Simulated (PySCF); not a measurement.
Geometry relaxation of CH$_{7}$O$_{2}$Si$_{2}$

CH$_{7}$O$_{2}$Si$_{2}$, multiplicity 2, SMILES [O]C(O)([SiH3])[SiH3], computed with PBE0-D3(BJ)/def2-SVP geometry optimisation, gas phase (PySCF 2.14.0).

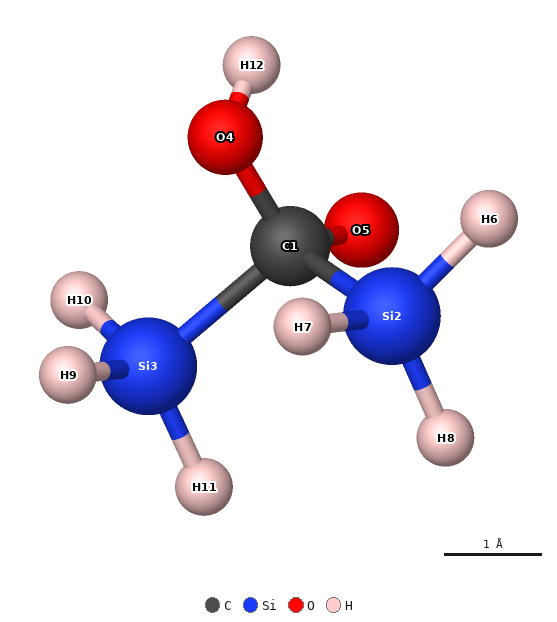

**Figure 1.** The input geometry (ball-and-stick view, seen at a tilt; atoms are numbered from 1 in the order of the input). Bond lengths as drawn: C–O 1.27 to 1.43 Å, C–Si 1.99 Å, H–O 0.96 Å and H–Si 1.44 to 1.49 Å.

## Key numbers

| quantity | value |
| --- | --- |
| outcome | converged |
| total energy | −770.903808 hartree |
| ⟨S²⟩ | 0.756 |
| dipole moment | 1.01 D |
| point group | Cs |
| hardware | 1 CPU thread, shared host |
| wall time | 76 s |
| peak memory | 0.61 GiB |

## The input
```
{"job": {"xc": "PBE0", "basis": "def2-SVP", "d3": "d3bj", "grid": 2, "kind": "geom", "shake": 0.01}, "charge": 0, "multiplicity": 2}
C      0.114206    -0.604534    -0.186272
Si    -1.127775    -0.107874     1.280648
Si     0.567416     1.010650    -1.248701
O      1.339634    -0.923582     0.468917
O     -0.416877    -1.481096    -0.942601
H     -1.348784    -1.355261     1.988881
H     -0.406225     0.864462     2.115534
H     -2.331232     0.418418     0.675091
H      1.227150     1.949642    -0.296591
H      1.525146     0.511309    -2.228825
H     -0.647448     1.519929    -1.835523
H      1.543278    -1.829649     0.226444
```

The first line tells a small driver script what to run in PySCF; the rest is the geometry in Å.

Launch command:
```bash
OMP_NUM_THREADS=1 python <driver script> task.json out
```

## The program's output
```
step   0  E = -770.89959337  max force = 0.023105
step   1  E = -770.90355829  max force = 0.003167
step   2  E = -770.90373183  max force = 0.001624
step   3  E = -770.90377610  max force = 0.001014
step   4  E = -770.90379302  max force = 0.000618
step   5  E = -770.90380777  max force = 0.000254
optimisation converged
```

## Trajectory as extended XYZ (Å, eV, eV/Å), 6 frames, from step=0 to step=5
```
12
Properties=species:S:1:pos:R:3:forces:R:3 step=0 energy=-20977.24642
C     0.1142   -0.6045   -0.1863    0.1201   0.0749   0.0542
Si   -1.1278   -0.1079    1.2807    1.1099  -0.0569  -0.6103
Si    0.5674    1.0107   -1.2487    0.4089  -0.5959   1.1881
O     1.3396   -0.9236    0.4689   -0.3025   0.4740   0.0751
O    -0.4169   -1.4811   -0.9426    0.0315  -0.0198   0.0485
H    -1.3488   -1.3553    1.9889   -0.2080  -0.5936   0.4149
H    -0.4062    0.8645    2.1155   -0.0002   0.3148   0.2755
H    -2.3312    0.4184    0.6751   -0.7436   0.3688  -0.2459
H     1.2271    1.9496   -0.2966   -0.0808   0.1641  -0.1313
H     1.5252    0.5113   -2.2288    0.3397  -0.0986  -0.4852
H    -0.6474    1.5199   -1.8355   -0.7352   0.4470  -0.4038
H     1.5433   -1.8296    0.2264    0.0602  -0.4789  -0.1797
12
Properties=species:S:1:pos:R:3:forces:R:3 step=1 energy=-20977.35431
C     0.1616   -0.5821   -0.1497   -0.0761  -0.1628   0.0684
Si   -1.0978   -0.0041    1.2555   -0.0247  -0.0147   0.0932
Si    0.6383    1.0249   -1.1585    0.0677   0.0919  -0.1381
O     1.3165   -1.0048    0.5424    0.0514  -0.0252  -0.0371
O    -0.4295   -1.4292   -0.9019    0.0153   0.1130   0.0167
H    -1.4103   -1.2425    2.0197   -0.0172   0.0033   0.0125
H    -0.4610    1.0167    2.1393    0.0332  -0.0399  -0.0379
H    -2.3200    0.5672    0.6291   -0.0077   0.0006  -0.0638
H     1.2662    2.0447   -0.2701    0.0328  -0.0584   0.0358
H     1.5879    0.5783   -2.2162    0.0113   0.0145   0.0166
H    -0.5936    1.5981   -1.7644   -0.0613  -0.0385   0.0088
H     1.4345   -1.9379    0.2956   -0.0248   0.1161   0.0250
12
Properties=species:S:1:pos:R:3:forces:R:3 step=2 energy=-20977.35903
C     0.1607   -0.5835   -0.1465   -0.0835  -0.0094   0.0627
Si   -1.1004   -0.0062    1.2573   -0.0136   0.0043   0.0005
Si    0.6381    1.0246   -1.1610   -0.0062   0.0523  -0.0514
O     1.3210   -0.9968    0.5416    0.0167  -0.0140  -0.0359
O    -0.4317   -1.4253   -0.9014    0.0450   0.0064   0.0058
H    -1.4252   -1.2386    2.0266   -0.0113   0.0068   0.0025
H    -0.4507    1.0112    2.1322    0.0131  -0.0099   0.0017
H    -2.3129    0.5691    0.6119    0.0073  -0.0052  -0.0145
H     1.2725    2.0290   -0.2603    0.0218  -0.0212   0.0071
H     1.5863    0.5840   -2.2218    0.0024   0.0054   0.0081
H    -0.6065    1.5891   -1.7533   -0.0063  -0.0150   0.0055
H     1.4418   -1.9273    0.2955    0.0146  -0.0005   0.0081
12
Properties=species:S:1:pos:R:3:forces:R:3 step=3 energy=-20977.36024
C     0.1601   -0.5851   -0.1425   -0.0205  -0.0134   0.0522
Si   -1.1033   -0.0060    1.2578    0.0117   0.0059  -0.0304
Si    0.6355    1.0254   -1.1616   -0.0196   0.0074   0.0025
O     1.3262   -0.9944    0.5391    0.0089   0.0227  -0.0042
O    -0.4277   -1.4276   -0.8991    0.0100  -0.0169  -0.0199
H    -1.4409   -1.2332    2.0299   -0.0075   0.0023  -0.0002
H    -0.4473    1.0082    2.1311   -0.0019   0.0002   0.0105
H    -2.3071    0.5726    0.5988    0.0057  -0.0001   0.0043
H     1.2789    2.0198   -0.2563    0.0073  -0.0005  -0.0049
H     1.5805    0.5875   -2.2256   -0.0020  -0.0019  -0.0015
H    -0.6156    1.5860   -1.7440    0.0093   0.0028   0.0015
H     1.4537   -1.9237    0.2933   -0.0014  -0.0086  -0.0099
12
Properties=species:S:1:pos:R:3:forces:R:3 step=4 energy=-20977.36070
C     0.1604   -0.5872   -0.1389   -0.0032  -0.0058   0.0318
Si   -1.1046   -0.0059    1.2573    0.0144   0.0040  -0.0235
Si    0.6330    1.0247   -1.1604   -0.0112  -0.0072   0.0101
O     1.3307   -0.9916    0.5385   -0.0023   0.0163   0.0024
O    -0.4232   -1.4307   -0.8976    0.0055  -0.0118  -0.0138
H    -1.4524   -1.2301    2.0295   -0.0042  -0.0016  -0.0009
H    -0.4484    1.0057    2.1337   -0.0052   0.0008   0.0065
H    -2.3025    0.5762    0.5913    0.0011   0.0042   0.0057
H     1.2836    2.0156   -0.2566   -0.0004   0.0048  -0.0047
H     1.5740    0.5860   -2.2274   -0.0037  -0.0046  -0.0041
H    -0.6197    1.5862   -1.7378    0.0066   0.0090  -0.0006
H     1.4620   -1.9194    0.2893    0.0025  -0.0082  -0.0090
12
Properties=species:S:1:pos:R:3:forces:R:3 step=5 energy=-20977.36110
C     0.1614   -0.5899   -0.1332    0.0126   0.0004   0.0044
Si   -1.1065   -0.0060    1.2562    0.0049  -0.0027  -0.0024
Si    0.6294    1.0230   -1.1585    0.0035  -0.0130   0.0019
O     1.3365   -0.9874    0.5394   -0.0121   0.0017   0.0086
O    -0.4158   -1.4350   -0.8954   -0.0001  -0.0002  -0.0037
H    -1.4682   -1.2278    2.0262   -0.0001  -0.0027  -0.0024
H    -0.4523    1.0012    2.1396   -0.0030   0.0010   0.0001
H    -2.2969    0.5829    0.5832   -0.0009   0.0053   0.0028
H     1.2898    2.0118   -0.2595   -0.0058   0.0053  -0.0009
H     1.5635    0.5802   -2.2300   -0.0045  -0.0042  -0.0033
H    -0.6234    1.5888   -1.7304    0.0009   0.0077   0.0000
H     1.4754   -1.9125    0.2833    0.0046   0.0013  -0.0051
```

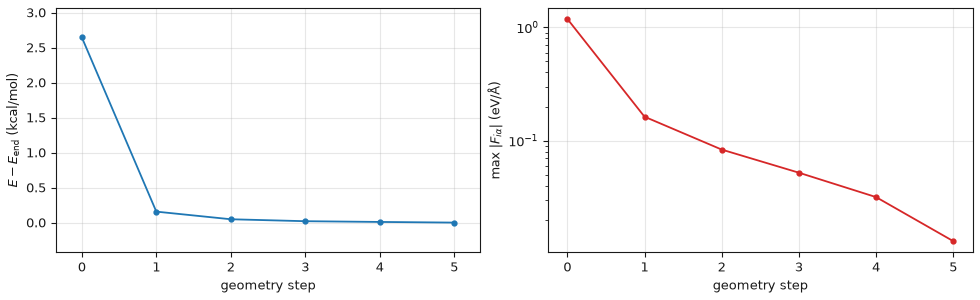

**Figure 2.** Progress of the relaxation, step by step (steps are counted from 0).

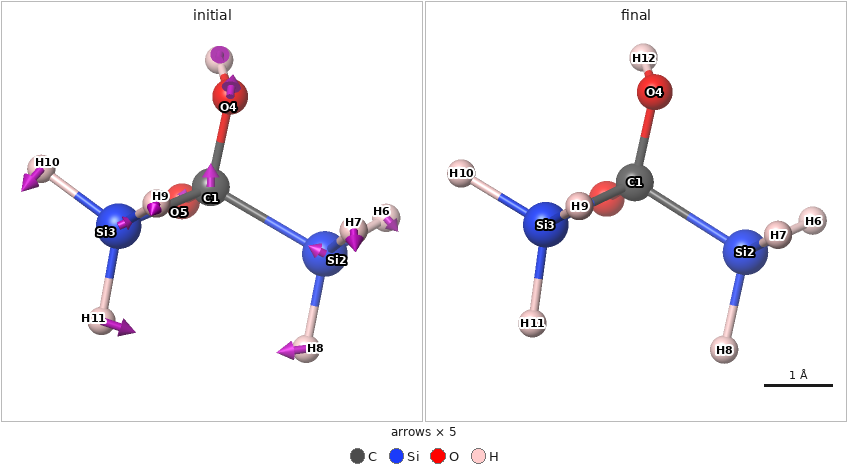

**Figure 3.** Before (left) and after (right) the relaxation, at one scale (ball-and-stick view, seen at a tilt). The pink arrows give the displacements, magnified 5 times. H11 moves most after the best rigid fit: 0.11 Å. By element the largest moves are H 0.11 Å, O 0.08 Å, C 0.07 Å, Si 0.06 Å. Among the contacts that change: Si3–H11 1.442 → 1.489 Å, Si2–H6 1.451 → 1.489 Å, Si3–H10 1.459 → 1.489 Å, Si2–H7 1.471 → 1.491 Å. Among the angles that change: C1–Si3–H9 105.8° → 109.6°, H9–Si3–H11 114.2° → 110.6°, Si2–C1–Si3 109.6° → 106.1°. The energy falls by 2.64 kcal/mol in 5 geometry steps. Largest force component: 1.2 eV/Å at the start, 0.013 eV/Å at the end. (Atoms are counted from 1 in the order of the input.)

Hardware: one thread of Arm Neoverse V1. The machine was shared with other jobs.
